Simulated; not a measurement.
**Run report: NbAs, single-point calculation**

- system: NbAs (F-43m, 2 atoms in the cell)
- method: DFT PBE, scalar-relativistic, plane waves, PAW, no spin polarisation

The structure was built on a prototype by a generator; it need not be a known phase. It belongs to a series of runs on one base structure; here: volume nm: 1.18 V/V0. Figures and captions count atoms from 1; the log counts them from 0 in places.

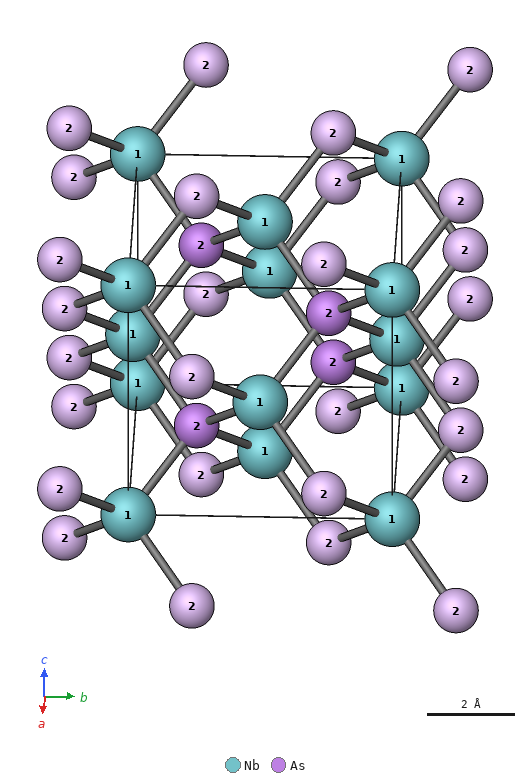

The structure (ball-and-stick view of the cell 4 times as large as that of the calculation, set on its symmetry axes, seen at an oblique angle; neighbours outside the cell are drawn fainter; atoms are numbered from 1 in the order of the input). Near neighbours in the crystal (not all of them lie inside the picture): Nb has 4 As at 2.66 Å; As has 4 Nb at 2.66 Å.

Input
```yaml
crystal:
  lattice:
    - [0.0, 3.0716593992, 3.0716593992]
    - [3.0716593992, 0.0, 3.0716593992]
    - [3.0716593992, 3.0716593992, 0.0]
  atoms:
    - { symbol: Nb, position: [0.0, 0.0, 0.0] }
    - { symbol: As, position: [0.25, 0.25, 0.25] }
basis:
  ecutwfc: 420
kpoints:
  mp_grid: { grid: [12, 12, 12] }
hamiltonian:
  xc: pbe
scf:
  occupations: { method: gaussian, width: 0.1 }
  lower_state_search: "off"
output:
  forces: true
  stress: true
  eigenvalues: true
```

Run as:
```bash
dft run input.yaml --threads 1 --pin off --max-ram 2560MiB --backend cpu --events-out ev --progress --plain --runs-dir out
```

Output
```
Engine: dft, aarch64-unknown-linux-gnu
Pseudopotentials: kind: paw
Pseudopotential: Nb, paw, valence charge 13, recommended cutoff 420 eV (normal), Nb.paw
Pseudopotential: As, paw, valence charge 15, recommended cutoff 420 eV (normal), As.paw
Functional definition: PBE
  parameter kappa = 0.804
  parameter beta = 0.06672455060314922
  exchange = pbe_x(kappa = kappa, mu = beta*pi^2/3)
  correlation = pbe_c(beta = beta)
Crystal: 2 atoms, lattice volume = 57.963 Å³
Basis set: ecut = 420 eV, 1139 PW (Γ), exchange–correlation on 60×60×60 points (8 copies of the dense FFT grid, shifted against one another)
Bands: 18, of which v1, the nominal top of the filled ones, is band 14 counted from 1 (13 counted from 0)
Symmetry: 24 space group operations
Space group: F-43m (ITA 216), of the structure as read, at distance tolerance 3.9e-5 Å
k-points: 72 of 1728 (time reversal used)
Non-local potential: Nb, projectors of the file, l = 0: 3, l = 1: 2, l = 2: 2, l = 3: 1
Non-local potential: As, projectors of the file, l = 0: 2, l = 1: 2, l = 2: 3, l = 3: 1
PAW form: soft (Blöchl's): semilocal exchange-correlation on the pseudo side does not see the compensation charge
PAW one-centre angular grid: Nb, 590 points (default); XC on 64 Gauss nodes
PAW one-centre angular grid: As, 590 points (default); XC on 64 Gauss nodes
Initial density: superposition of atomic densities (neutral atoms: chi_scale 0, normalization atom), corrected by the library's trained network
Initial wavefunctions: pseudopotential atomic-orbital guess
Functional: x = pbe(κ = 0.804, μ = 0.2195149727645171), c = pbe(β = 0.06672455060314922)
SCF iter   1: F=—  HF=-9407.496520 eV  |F-HF|=—  |Δ(HF+E_count)|=         —  Δρ=3.89e-3  dr2=1.20e-2  ethr=1.77e-3  ⟨swp⟩=5.9  Hψ=6266  notcnv=0
preconditioner: auto → LDOS  [metal: Δε(μ)=0.019 eV  Ē_g=5.489 eV  σ=0.100 eV  W_gap=0.11  n_scr=14 (ndim 8)  ℏωp=15.4 eV  f_vac=0.024  D(μ)=3.76/eV (n_scr^D=50)  β→1.0]
SCF iter   2: F=—  HF=-9407.495557 eV  |F-HF|=—  |Δ(HF+E_count)|=   9.63e-4  Δρ=1.12e-3  dr2=7.25e-4  ethr=4.29e-5  ⟨swp⟩=2.0  Hψ=2103  notcnv=0
SCF iter   3: F=—  HF=-9407.495810 eV  |F-HF|=—  |Δ(HF+E_count)|=   2.53e-4  Δρ=6.39e-4  dr2=5.14e-4  ethr=2.59e-6  ⟨swp⟩=2.0  Hψ=2220  notcnv=0
SCF iter   4: F=—  HF=-9407.495640 eV  |F-HF|=—  |Δ(HF+E_count)|=   1.70e-4  Δρ=1.60e-4  dr2=1.59e-5  ethr=1.83e-6  ⟨swp⟩=2.0  Hψ=2236  notcnv=0
SCF iter   5: F=—  HF=-9407.495645 eV  |F-HF|=—  |Δ(HF+E_count)|=   5.06e-6  Δρ=3.91e-5  dr2=6.35e-7  ethr=5.69e-8  ⟨swp⟩=2.0  Hψ=2248  notcnv=0
SCF iter   6: F=-9407.495646 eV  HF=-9407.495646 eV  |F-HF|=3.29e-8  |Δ(HF+E_count)|=   9.96e-7  Δρ=6.72e-6  dr2=2.13e-8  ethr=3.57e-10  ⟨swp⟩=5.9  Hψ=5782  notcnv=0
SCF 1 converged in 6 iterations: F = -9407.495646 eV  dr2 = 2.13e-8
  greatest PAW one-centre occupation: 0.999 electrons in one spin orbital (limit 2), on the As atom at site 1 (counted from 0), in its partial waves of l = 2
```

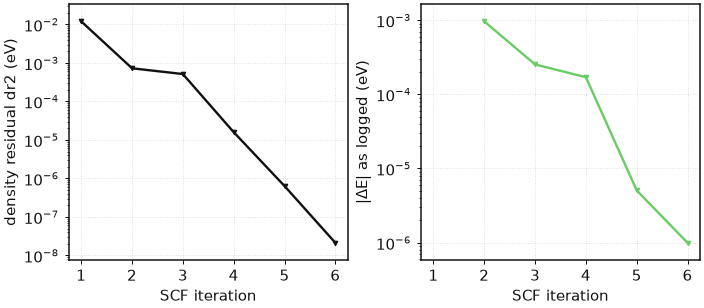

Convergence of the self-consistent field: density residual dr2 and size of the energy change against the SCF iteration. The residual falls at every step.

```
SCF converged after 6 iterations
Free energy (F): -9407.495646 eV
Harris-Foulkes:  -9407.495646 eV  (|F-HF|=3.29e-8)
Internal energy: -9407.476539 eV  (E = F + TS)
E sigma→0 (E₀):  -9407.486093 eV
Entropy (-TS):   -0.019108 eV (-9.554 meV/atom)
Fermi energy:    8.400148 eV
--- Per-component energies (eV) ---
  E_band       = -458.041944
  E_kinetic    = 489.048392
  E_local      = -3173.319530  (includes V_loc(G=0)·N_el)
  E_nonlocal   = -548.900638
  E_hartree    = 1468.793624
  E_xc         = -250.075554
  E_vxc        = -285.972954  (∫ρ·V_xc dr)
  E_paw        = -4909.382036  (= ΣΔE_a)
  E_vpaw       = 123.513314  (= ΣTr[D̂ρ^β])
  E_aug_tail   = 0.000016  (compensation charges beyond the density's cutoff)
  E_ewald      = -2483.640812
  E_smearing   = -0.019108  (= −TS)
  E_closure    = -0.000000  (closes the sum)
  Σ components = -9407.495646   (vs F -9407.495646, Δ=0.00e0)
--- Forces (eV/Å), atoms counted from 1 ---
  atom   1  Nb     0.00000000    -0.00000000    -0.00000000
  atom   2  As    -0.00000000     0.00000000     0.00000000
  max |Σ_I F_I| component: 4.26e-16 eV/Å
--- Stress (GPa, compression-positive) ---
      -10.748700       0.000000      -0.000000
        0.000000     -10.748700       0.000000
       -0.000000       0.000000     -10.748700
  P = ⅓ Tr σ = -10.7487 GPa (-107.487 kbar)
--- Band table (eV; the first three rows and the last of 72) ---
  k-point 0: bands = ["-47.2911", "-26.8308", "-26.8308", "-26.8308", "-26.8135", "-26.8135", "-23.3134", "-23.3134", "-23.3134", "-2.7327", "5.4283", "5.4283", "5.4283", "8.4292", "8.4292", "10.0904", "12.9489", "12.9489"]
  k-point 1: bands = ["-47.2910", "-26.8306", "-26.8306", "-26.8303", "-26.8135", "-26.8135", "-23.3160", "-23.3139", "-23.3139", "-2.6937", "5.3351", "5.4554", "5.4554", "8.4095", "8.4095", "10.2850", "12.6492", "12.8689"]
  k-point 2: bands = ["-47.2908", "-26.8303", "-26.8303", "-26.8290", "-26.8135", "-26.8135", "-23.3229", "-23.3150", "-23.3150", "-2.5854", "5.1222", "5.5270", "5.5270", "8.3757", "8.3757", "10.6792", "12.0020", "12.6144"]
  k-point 71: bands = ["-47.2896", "-26.8276", "-26.8273", "-26.8228", "-26.8139", "-26.8134", "-23.3466", "-23.3325", "-23.3283", "-1.9103", "5.1022", "5.3378", "6.4416", "7.5886", "8.3554", "8.9941", "9.6592", "10.6571"]
```

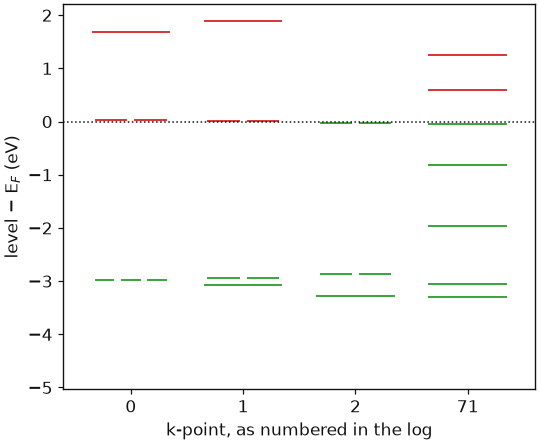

Kohn–Sham levels near the Fermi level (dotted) at the few k-points that the log prints; levels within 0.02 eV of each other stand side by side. The system is metallic on the full mesh.

Results in brief

| quantity | value |
| --- | --- |
| outcome | converged |
| space group (tolerance 0.01 Å) | F-43m (216) |
| electrons treated | 28 |
| free energy | −9407.4956 eV |
| Fermi energy | 8.400 eV |
| gap on the k-point mesh | none (metallic) |
| pressure | −10.75 GPa |
| largest force (length of the vector) | under 0.001 eV/Å |
| hardware | 1 thread of Arm Neoverse V1, 24 GiB of memory available, shared host |
| wall time | 6.8 s |
| peak memory | 0.36 GiB |

Remarks

The cell is under a tension of 10.7 GPa at this level, so it is not at its equilibrium volume.
